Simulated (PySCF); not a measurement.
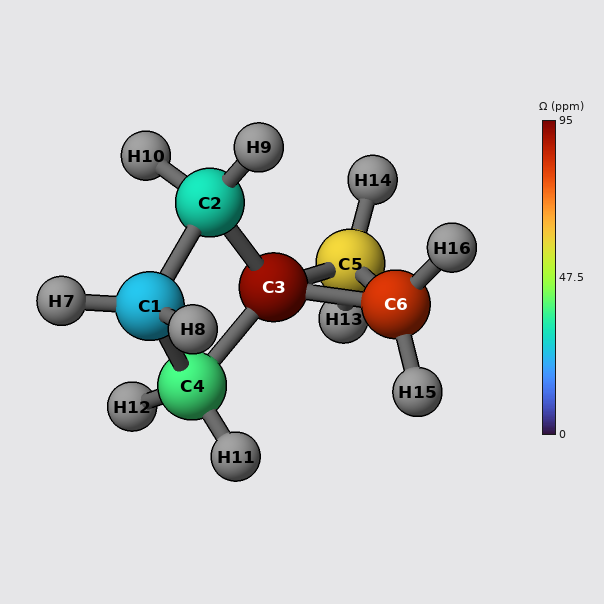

The C atoms are coloured by the span of their shielding tensor. Geometry: a frame of a GFN2-xTB molecular-dynamics simulation, not a minimum. Level of theory: GIAO PBE0/pcSseg-1 NMR shielding, non-relativistic, gas phase (PySCF 2.14.0). Principal shieldings σ11 ≤ σ22 ≤ σ33, span Ω = σ33 − σ11, skew κ = 3(σiso − σ22)/Ω.

Which C atom has the most anisotropic shielding?

Answer. C3, with a span of 91 ppm.

Give the shielding tensors of the C atoms.

| atom | σ11 | σ22 | σ33 | σiso | Ω | κ |
| --- | --- | --- | --- | --- | --- | --- |
| C1 | 154.9 | 176.6 | 179.5 | 170.3 | 24.6 | −0.76 |
| C2 | 138.5 | 147.3 | 169.8 | 151.9 | 31.4 | 0.44 |
| C3 | 123.7 | 152.1 | 214.8 | 163.5 | 91.1 | 0.38 |
| C4 | 135.5 | 148.4 | 173.6 | 152.5 | 38.1 | 0.32 |
| C5 | 141.6 | 176.4 | 200.8 | 172.9 | 59.2 | −0.18 |
| C6 | 123.3 | 169.8 | 205.2 | 166.1 | 81.8 | −0.14 |

Shieldings and span in ppm.

Cost: the PBE0/pcSseg-1 NMR shielding run behind this (16 atoms in its input) took 25 s of wall time on one thread of Arm Neoverse N1, with a peak memory of 0.74 GiB. The host was shared with other jobs, which can slow a run.
